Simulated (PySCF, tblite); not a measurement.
# GaH17HfN8O4Si2, a fragment of a glass network (3-ring with tail): infrared bands, NMR shifts, core binding energies and electronic excitations, part 2 of 2

tblite 0.8.0 and PySCF 2.14.0. Atoms count from 0, parts from 1.

## (4) Nuclear shieldings: PBE0/def2-SVP+pcSseg-1

The job: settings as JSON, then the geometry in Å.

```
{"job": {"kind": "nmr", "xc": "PBE0", "basis": {"default": "pcSseg-1", "Hf": "def2-SVP"}}, "charge": 0, "multiplicity": 1}
N     -3.655273    -1.030565    -0.335831
Si    -1.949978    -0.849496    -0.585002
N     -1.511330    -0.713295    -2.249627
N     -1.156063    -2.200208     0.266337
O     -1.459622     0.406592     0.290833
Ga    -0.389410     1.948778     0.497857
N     -1.115566     3.610059     0.096524
O      0.668443     1.306898     1.714976
Hf     0.476551    -0.638593     1.282447
N     -0.627755    -1.198797     2.897108
N      2.225855    -1.376005     2.047502
O      1.090815    -0.957591    -0.673372
Si     1.847835     0.346542    -1.110019
N      2.368827     0.311325    -2.768840
N      3.041976     0.989878    -0.021212
O      0.718809     1.650002    -1.195401
H     -4.142994    -1.654359    -0.954197
H     -4.184146    -0.181074    -0.233907
H     -1.903755    -1.368778    -2.904180
H     -0.530491    -0.574631    -2.445217
H     -1.677107    -2.538512     1.072756
H     -0.886216    -2.987545    -0.310276
H     -2.031644     3.531291    -0.327762
H     -1.225754     4.218344     0.898299
H     -0.175767    -0.951764     3.786015
H     -1.448464    -0.581183     2.856040
H      2.539233    -0.711183     2.768511
H      2.086469    -2.254634     2.558639
H      3.059898     0.999738    -3.015756
H      2.707742    -0.588980    -3.058484
H      3.778003     0.361576     0.265802
H      2.632961     1.407947     0.811024
H      0.827919     2.268223    -1.921587
```

Level: GIAO PBE0/pcSseg-1 Hf:def2-SVP NMR shielding, scalar relativity only through core potentials, gas phase.

Standard output:

```text
coarse grid: 132784 points
cycle   1  E = -3299.0872134233  dE = -1.069e+01  |g| = 2.157e+00  |ddm| = 9.125e+00
cycle   2  E = -3297.5379750434  dE =  1.549e+00  |g| = 3.505e+00  |ddm| = 6.944e+00
cycle   3  E = -3299.8854072207  dE = -2.347e+00  |g| = 6.820e-01  |ddm| = 5.618e+00
cycle   4  E = -3299.9617644379  dE = -7.636e-02  |g| = 2.682e-01  |ddm| = 6.695e-01
cycle   5  E = -3299.9733518324  dE = -1.159e-02  |g| = 9.565e-02  |ddm| = 2.342e-01
cycle   6  E = -3299.9749719263  dE = -1.620e-03  |g| = 2.576e-02  |ddm| = 8.140e-02
cycle   7  E = -3299.9750859488  dE = -1.140e-04  |g| = 7.043e-03  |ddm| = 2.155e-02
cycle   8  E = -3299.9750944781  dE = -8.529e-06  |g| = 2.551e-03  |ddm| = 6.825e-03
final grid: 276608 points
cycle   9  E = -3299.9751321669  dE =  7.551e-07  |g| = 4.301e-03  |ddm| = 9.625e-03
cycle  10  E = -3299.9751242766  dE =  7.890e-06  |g| = 7.772e-03  |ddm| = 8.632e-03
cycle  11  E = -3299.9751355886  dE = -1.131e-05  |g| = 7.934e-04  |ddm| = 5.634e-03
cycle  12  E = -3299.9751357062  dE = -1.176e-07  |g| = 1.024e-04  |ddm| = 5.863e-04
cycle  13  E = -3299.9751357080  dE = -1.727e-09  |g| = 4.217e-05  |ddm| = 1.056e-04
cycle  14  E = -3299.9751357083  dE = -3.229e-10  |g| = 1.439e-05  |ddm| = 4.025e-05
converged SCF energy = -3299.9751357083

GIAO shielding tensors (ppm)
atom      isotropic    diamagn.    paramagn.     s11        s22        s33       span
  0 N      238.797     317.542     -78.745    209.330    235.279    271.781     62.451
  1 Si     390.275     885.487    -495.212    368.061    398.923    403.841     35.781
  2 N      230.507     323.738     -93.231    205.343    228.810    257.369     52.026
  3 N      204.189     329.386    -125.197    191.074    197.892    223.603     32.529
  4 O      232.921     418.810    -185.888    208.384    222.836    267.543     59.159
  5 Ga    1522.759    2648.727   -1125.968   1298.260   1374.745   1895.271    597.011
  6 N      265.522     319.820     -54.297    236.724    274.050    285.793     49.069
  7 O       43.245     410.201    -366.956    -85.137      6.836    208.036    293.173
  8 Hf         nan         nan         nan        nan        nan        nan        nan
  9 N      156.590     326.131    -169.540     71.416    160.476    237.878    166.462
 10 N      143.549     320.543    -176.994     30.177    144.848    255.622    225.445
 11 O      115.923     410.844    -294.921     82.670    105.750    159.348     76.678
 12 Si     390.625     886.495    -495.870    342.419    387.765    441.692     99.273
 13 N      240.382     318.261     -77.879    210.923    237.285    272.939     62.016
 14 N      209.771     325.839    -116.068    190.010    214.207    225.096     35.086
 15 O      241.125     408.089    -166.964    196.238    241.670    285.467     89.228
 16 H       31.639      28.878       2.761     24.550     27.208     43.160     18.610
 17 H       30.990      31.611      -0.621     23.536     27.962     41.473     17.937
 18 H       31.240      31.669      -0.429     24.249     26.832     42.639     18.390
 19 H       29.509      38.722      -9.212     20.072     27.288     41.168     21.096
 20 H       28.674      34.288      -5.613     23.245     24.883     37.895     14.650
 21 H       30.181      35.100      -4.920     24.741     26.912     38.889     14.148
 22 H       31.794      32.986      -1.192     23.178     28.503     43.701     20.524
 23 H       31.640      30.518       1.122     23.338     25.942     45.640     22.303
 24 H       29.093      33.219      -4.126     25.739     27.162     34.379      8.640
 25 H       30.100      35.446      -5.346     27.307     30.634     32.361      5.054
 26 H       29.147      33.058      -3.911     26.766     27.726     32.949      6.183
 27 H       29.119      31.922      -2.803     25.574     27.053     34.730      9.156
 28 H       31.290      29.291       1.999     24.079     26.976     42.815     18.737
 29 H       31.099      31.146      -0.048     24.146     27.040     42.110     17.964
 30 H       30.025      31.953      -1.928     24.726     25.549     39.801     15.075
 31 H       28.476      35.924      -7.448     20.118     27.565     37.746     17.628
 32 H       28.387      35.433      -7.047     19.538     24.821     40.802     21.264
```

Wall time 6 min (1 thread of Intel Xeon Platinum 8488C, shared host); peak memory 3.2 GiB.

Shifts follow as δ = σ(reference) − σ, with reference shieldings (ppm) from runs at the same level and on the same kind of geometry: 1H TMS 31.72, 29Si TMS 349.2, 15N NH3 267.7, 17O H2O 336.1. The references are single molecules in the gas phase, so shifts against H2O, NH3, PH3, H3PO4 or CFCl3 are not on the usual liquid scales and can be off by tens of ppm.

```csv
atoms,environment,σ (ppm),δ (ppm)
H32,"hydrogen on an oxygen bonded to Ga, Si",28.39,3.33
H31,hydrogen on a nitrogen bonded to Si,28.48,3.24
H20,"hydrogen on a nitrogen bonded to Hf, Si",28.67,3.04
H24,hydrogen on a nitrogen bonded to Hf,29.09,2.62
H27,hydrogen on a nitrogen bonded to Hf,29.12,2.60
H26,hydrogen on a nitrogen bonded to Hf,29.15,2.57
H19,hydrogen on a nitrogen bonded to Si,29.51,2.21
H30,hydrogen on a nitrogen bonded to Si,30.03,1.69
H25,hydrogen on a nitrogen bonded to Hf,30.10,1.62
H21,"hydrogen on a nitrogen bonded to Hf, Si",30.18,1.54
H17,hydrogen on a nitrogen bonded to Si,30.99,0.73
H29,hydrogen on a nitrogen bonded to Si,31.10,0.62
H18,hydrogen on a nitrogen bonded to Si,31.24,0.48
H28,hydrogen on a nitrogen bonded to Si,31.29,0.43
H16,hydrogen on a nitrogen bonded to Si,31.64,0.08
H23,hydrogen on a nitrogen bonded to Ga,31.64,0.08
H22,hydrogen on a nitrogen bonded to Ga,31.79,-0.08
N10,"nitrogen bonded to Hf, 2 H",143.5,124.2
N9,"nitrogen bonded to Hf, 2 H",156.6,111.1
N3,"nitrogen bonded to Hf, Si, 2 H",204.2,63.5
N14,"nitrogen bonded to Si, 2 H",209.8,58.0
N2,"nitrogen bonded to Si, 2 H",230.5,37.2
N0,"nitrogen bonded to Si, 2 H",238.8,28.9
N13,"nitrogen bonded to Si, 2 H",240.4,27.3
N6,"nitrogen bonded to Ga, 2 H",265.5,2.2
Si1,,390.3,-41.1
Si12,,390.6,-41.5
O7,"oxygen bonded to Ga, Hf",43.2,292.8
O11,"oxygen bonded to Hf, Si",115.9,220.2
O4,"oxygen bonded to Ga, Hf, Si",232.9,103.2
O15,"oxygen bonded to Ga, Si, H",241.1,95.0
Ga5,,1523,–
```

Atoms past Kr carry core potentials, so their printed shieldings have no meaning and are left out of the table.

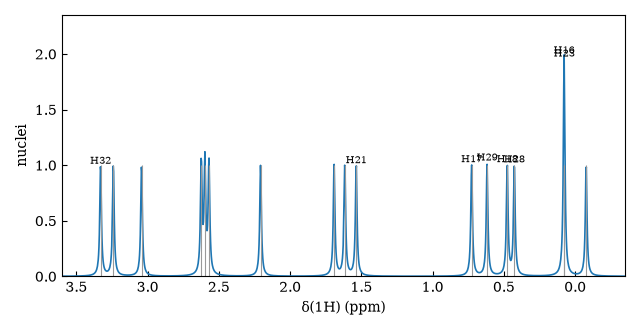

1H lines at the computed shifts, without couplings. Lines are broadened to a width of 0.01 ppm (Lorentzian).

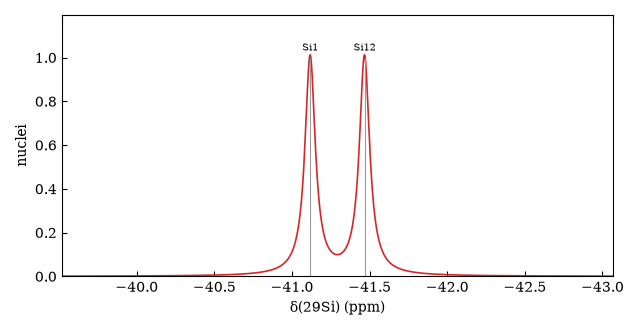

29Si lines at the computed shifts, without couplings. Lines are broadened to a width of 0.08 ppm (Lorentzian).

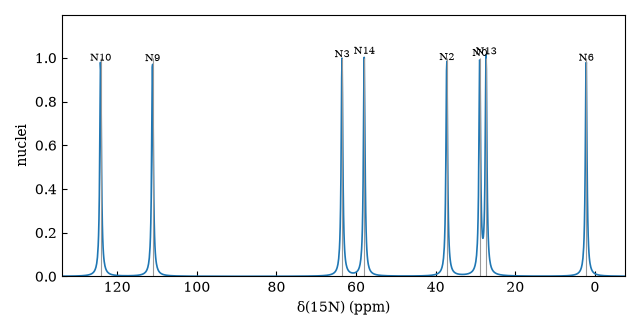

15N lines at the computed shifts, without couplings. Lines are broadened to a width of 0.49 ppm (Lorentzian).

Charges from the same density, by scheme (e):

```csv
atoms,Mulliken,ESP fit
N0,-0.62,-1.12
Si1,1.30,1.31
N2,-0.63,-1.15
N3,-0.73,-0.75
O4,-0.95,-0.86
Ga5,1.26,1.18
N6,-0.69,-1.09
O7,-0.82,-0.90
Hf8,1.15,1.80
N9,-0.69,-1.23
N10,-0.66,-1.20
O11,-0.79,-0.78
Si12,1.30,1.28
N13,-0.65,-1.15
N14,-0.64,-1.23
O15,-0.69,-0.62
```

ESP fit charges:

N0 -1.12; Si1 1.31; N2 -1.15; N3 -0.75; O4 -0.86; Ga5 1.18; N6 -1.09; O7 -0.90; Hf8 1.80; N9 -1.23; N10 -1.20; O11 -0.78; Si12 1.28; N13 -1.15; N14 -1.23; O15 -0.62; H16 0.38; H17 0.41; H18 0.40; H19 0.41; H20 0.30; H21 0.29; H22 0.36; H23 0.36; H24 0.35; H25 0.36; H26 0.34; H27 0.39; H28 0.42; H29 0.41; H30 0.44; H31 0.48; H32 0.43

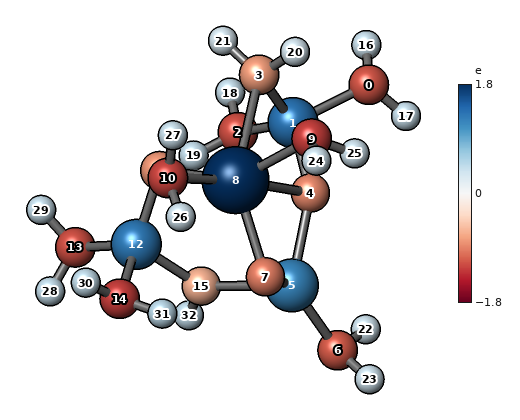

ESP fit charges, as colours on the atoms.

Mayer bond orders: N0–Si1 1.03, Si1–N2 1.06, Si1–N3 0.81, Si1–O4 0.94, O4–Ga5 0.44, Ga5–N6 0.95, Ga5–O7 0.87, O7–Hf8 0.90, Hf8–N9 1.05, Hf8–N10 1.10, Hf8–O11 0.56, O11–Si12 1.17, Si12–N13 0.99, Si12–N14 1.05, Si12–O15 0.65, O15–Ga5 0.26, N3–Hf8 0.27, O4–Hf8 0.19.

With diffuse functions Mulliken charges and Mayer bond orders lose their meaning; the other schemes are steadier.

## (5) Core holes by ΔSCF: SCAN, X2C

Settings changed since step 4:

```diff
@@ -1,2 +1,2 @@
-{"job": {"kind": "nmr", "xc": "PBE0", "basis": {"default": "pcSseg-1", "Hf": "def2-SVP"}}, "charge": 0, "multiplicity": 1}
+{"job": {"kind": "xps", "holes": 2}, "charge": 0, "multiplicity": 1}
 N     -3.655273    -1.030565    -0.335831
```

Method: delta-SCF UKS SCAN, pcX-2 on the ionised atom, pcseg-1 elsewhere, spin-free X2C.

Standard output:

```text
ground state, core basis on atom 12 (Si), 424 functions
  cycle   1  E = -18348.78694473  |g| = 1.90e+00
  cycle   2  E = -18346.43050278  |g| = 3.82e+00
  cycle   3  E = -18349.33834495  |g| = 8.73e-01
  cycle   4  E = -18349.49956213  |g| = 2.15e-01
  cycle   5  E = -18349.50233502  |g| = 1.71e-01
  cycle   6  E = -18349.50864875  |g| = 2.99e-02
  cycle   7  E = -18349.50878401  |g| = 1.63e-02
  cycle   8  E = -18349.50884330  |g| = 3.94e-03
  cycle   9  E = -18349.50883816  |g| = 2.24e-03
  cycle  10  E = -18349.50883378  |g| = 3.76e-04
  E(ground) = -18350.10798824 Eh
hole in Si 2p of atom 12
  cycle   1  E = -18345.21903329  |g| = 1.26e+00
  cycle   2  E = -18342.99046374  |g| = 2.00e+00
  cycle   3  E = -18345.05848158  |g| = 9.98e-01
  cycle   4  E = -18345.50761836  |g| = 2.46e-01
  cycle   5  E = -18345.52589871  |g| = 2.10e-01
  cycle   6  E = -18345.54228087  |g| = 8.10e-02
  cycle   7  E = -18345.54463590  |g| = 2.79e-02
  cycle   8  E = -18345.54495124  |g| = 1.04e-02
  cycle   9  E = -18345.54497890  |g| = 4.39e-03
  cycle  10  E = -18345.54498782  |g| = 1.86e-03
  cycle  11  E = -18345.54499249  |g| = 7.38e-04
  cycle  12  E = -18345.54498910  |g| = 3.06e-04
  E(ion) = -18346.15535485 Eh   <S^2> = 0.7514   hole on atom = 1.003   binding energy = 107.557 eV
  2p3/2 = 107.300 eV   2p1/2 = 107.927 eV
ground state, core basis on atom 15 (O), 413 functions
  cycle   1  E = -18349.42144838  |g| = 1.08e-01
  cycle   2  E = -18349.41994952  |g| = 1.10e-01
  cycle   3  E = -18349.42158886  |g| = 5.42e-02
  cycle   4  E = -18349.42205798  |g| = 1.45e-02
  cycle   5  E = -18349.42209857  |g| = 3.23e-03
  cycle   6  E = -18349.42210128  |g| = 1.08e-03
  cycle   7  E = -18349.42209476  |g| = 4.51e-04
  E(ground) = -18350.05877003 Eh
hole in O 1s of atom 15
  cycle   1  E = -18328.78277067  |g| = 2.23e+00
  cycle   2  E = -18325.63975650  |g| = 2.89e+00
  cycle   3  E = -18328.91323576  |g| = 1.16e+00
  cycle   4  E = -18329.52998370  |g| = 4.45e-01
  cycle   5  E = -18329.59329769  |g| = 2.02e-01
  cycle   6  E = -18329.60671769  |g| = 1.11e-01
  cycle   7  E = -18329.61160162  |g| = 3.22e-02
  cycle   8  E = -18329.61196138  |g| = 1.44e-02
  cycle   9  E = -18329.61203297  |g| = 5.88e-03
  cycle  10  E = -18329.61203914  |g| = 3.22e-03
  cycle  11  E = -18329.61203776  |g| = 9.11e-04
  cycle  12  E = -18329.61204154  |g| = 4.42e-04
  E(ion) = -18330.25050692 Eh   <S^2> = 0.7615   hole on atom = 1.000   binding energy = 539.010 eV
```

Wall time 3.2 min (1 thread of Intel Xeon Platinum 8488C, shared host); peak memory 1.3 GiB.

Atoms past Kr, which the light-atom basis doesn't hold, take an all-electron relativistic set.

Binding energies by hole, beside the orbital energy of the ground state; the difference holds orbital relaxation and, for a density functional, its self-interaction error:

```csv
hole,stands for,environment,ΔSCF (eV; 2p as the shell's mean),−ε (eV),⟨S²⟩
Si2p on Si12,Si12,,107.51,96.8,0.751
O1s on O15,O15,"oxygen bonded to Ga, Si, H",539.01,517.6,0.761
```

With the spin-orbit splitting: Si12 2p3/2 107.30, 2p1/2 107.93 eV. The table gives each 2p level as the mean over the whole 2p shell (two parts 2p3/2, one part 2p1/2), which differs a little from the single hole in the log.

## (6) Excited states and response: B3LYP/def2-SVP

Settings changed since step 5:

```diff
@@ -1,2 +1,2 @@
-{"job": {"kind": "xps", "holes": 2}, "charge": 0, "multiplicity": 1}
+{"job": {"kind": "uv", "xc": "B3LYP", "basis": "def2-SVP", "nstates": 6, "ntriplets": 2, "ip": false}, "charge": 0, "multiplicity": 1}
 N     -3.655273    -1.030565    -0.335831
```

Level: TDDFT B3LYP/def2-SVP, vertical, gas phase, core orbitals frozen in the response.

Standard output:

```text
coarse grid: 132784 points
cycle   1  E = -3299.7424777288  dE = -1.059e+01  |g| = 2.075e+00  |ddm| = 9.436e+00
cycle   2  E = -3297.4016548504  dE =  2.341e+00  |g| = 3.882e+00  |ddm| = 1.063e+01
cycle   3  E = -3300.5587481628  dE = -3.157e+00  |g| = 7.661e-01  |ddm| = 9.089e+00
cycle   4  E = -3300.6609698378  dE = -1.022e-01  |g| = 3.268e-01  |ddm| = 9.360e-01
cycle   5  E = -3300.6793223532  dE = -1.835e-02  |g| = 1.172e-01  |ddm| = 3.181e-01
cycle   6  E = -3300.6819489696  dE = -2.627e-03  |g| = 2.920e-02  |ddm| = 1.181e-01
cycle   7  E = -3300.6820994931  dE = -1.505e-04  |g| = 9.563e-03  |ddm| = 3.009e-02
cycle   8  E = -3300.6821171460  dE = -1.765e-05  |g| = 2.938e-03  |ddm| = 1.030e-02
cycle   9  E = -3300.6821188442  dE = -1.698e-06  |g| = 7.413e-04  |ddm| = 3.345e-03
final grid: 276608 points
cycle  10  E = -3300.6820779031  dE = -1.227e-06  |g| = 1.457e-03  |ddm| = 9.866e-03
cycle  11  E = -3300.6820768136  dE =  1.090e-06  |g| = 2.770e-03  |ddm| = 3.854e-03
cycle  12  E = -3300.6820783333  dE = -1.520e-06  |g| = 1.846e-04  |ddm| = 2.453e-03
cycle  13  E = -3300.6820783398  dE = -6.596e-09  |g| = 5.826e-05  |ddm| = 2.198e-04
cycle  14  E = -3300.6820783404  dE = -5.166e-10  |g| = 2.784e-05  |ddm| = 6.922e-05
converged SCF energy = -3300.6820783404

Static polarisability (au): isotropic 154.278, principal 144.798 158.077 159.958

Singlet excitations
state   eV       nm        f      main configurations
  1   5.0327    246.4   0.00778   H->L 0.84, H->L+1 0.09
  2   5.1960    238.6   0.01086   H->L+1 0.83, H->L 0.11
  3   5.2795    234.8   0.02425   H-1->L 0.64, H-1->L+1 0.23, H-1->L+2 0.09
  4   5.4736    226.5   0.00294   H-1->L+1 0.61, H-1->L 0.28
  5   5.6148    220.8   0.01394   H->L+2 0.75, H->L+6 0.14
  6   5.7798    214.5   0.01120   H-2->L 0.61, H-3->L 0.15, H-1->L+2 0.14

Triplet excitations (Tamm-Dancoff, eV): 4.9171 5.0795
```

It took 5 min on 1 thread of Intel Xeon Platinum 8488C, shared host; peak memory 2.5 GiB.

Frontier orbitals and where they lie:

```csv
orbital,eV,atoms
HOMO−3,-6.81,"N6 71 %, Ga5 8 %"
HOMO−2,-6.60,"N14 52 %, O11 13 %, N2 6 %"
HOMO−1,-6.04,"N10 74 %, Hf8 11 %"
HOMO,-5.80,"N9 75 %, Hf8 11 %"
LUMO,0.00,"Hf8 20 %, Ga5 18 %, H32 9 %"
LUMO+1,0.53,"Hf8 62 %, Ga5 8 %"
LUMO+2,0.72,"Hf8 58 %, H27 5 %, H26 4 %"
```

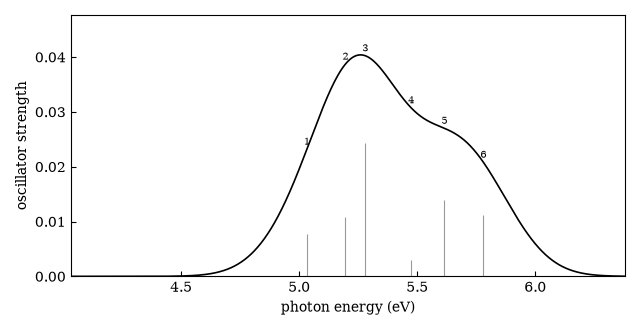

Absorption spectrum from the 6 singlet states computed; above the last one it falls off for lack of states. Lines are broadened to a width of 0.40 eV (Gaussian).

Ground-state properties from the same run:

```csv
property,computed
dipole moment (D),4.15
polarisability (Å³),22.86
HOMO–LUMO gap (eV),5.80
−ε(HOMO) (eV),5.80
```

## (7) Outcome

The summary covers parts 1 to 2.

| quantity | value |
| --- | --- |
| strongest single infrared mode (GFN2-xTB) | 987 cm⁻¹ |
| 1H shifts against TMS (PBE0/def2-SVP+pcSseg-1) | 3.33, 3.24, 3.04, 2.62, 2.60, 2.57, 2.21, 1.69, 1.62, 1.54, 0.73, 0.62, 0.48, 0.43 ppm and more |
| 15N shifts against NH3 (PBE0/def2-SVP+pcSseg-1) | 124.2, 111.1, 63.5, 58.0, 37.2, 28.9, 27.3, 2.2 ppm |
| 29Si shifts against TMS (PBE0/def2-SVP+pcSseg-1) | -41.1, -41.5 ppm |
| 17O shifts against H2O (PBE0/def2-SVP+pcSseg-1) | 292.8, 220.2, 103.2, 95.0 ppm |
| shieldings of Ga (PBE0/def2-SVP+pcSseg-1) | Ga5 1522.8 ppm |
| Si2p binding energies, SCAN/pcX-2 (standing for 1 of 2 atoms) | Si12 107.51 eV |
| O1s binding energies, SCAN/pcX-2 (standing for 1 of 4 atoms) | O15 539.01 eV |
| lowest singlet (B3LYP/def2-SVP) | 5.03 eV (246 nm), f = 0.008 |
| brightest single state of those computed | state 3, 5.28 eV, f = 0.024 |
| lowest triplet | 4.92 eV |

What this shows: On relaxing, metal atoms bound new neighbours (N3–Hf8, O4–Hf8). No mode is imaginary at GFN2-xTB; the softest lies at 51 cm⁻¹. At PBE0/def2-SVP+pcSseg-1: The widest tensor belongs to Ga5: span 597 ppm, with a paramagnetic part of -1126 ppm. The first singlet state (HOMO→LUMO 0.84, HOMO→LUMO+1 0.09) lies at 5.03 eV and is weak; of the 6 states computed, the strongest absorption comes from state 3 at 5.28 eV. The lowest triplet lies 0.12 eV below the lowest singlet (triplets in Tamm-Dancoff, singlets in full TDDFT). Spin-orbit coupling, left out, mixes singlets and triplets in elements this heavy. Tight-binding geometries are rough for metal atoms; that holds for every run here that uses one unrelaxed. Spin-orbit coupling is left out, which matters for shieldings and couplings at and beside the heavy atoms. A capped cluster stands for the solid here, so long-range fields and strain are missing, and bands or shifts of the capping hydrogens have no counterpart in it.
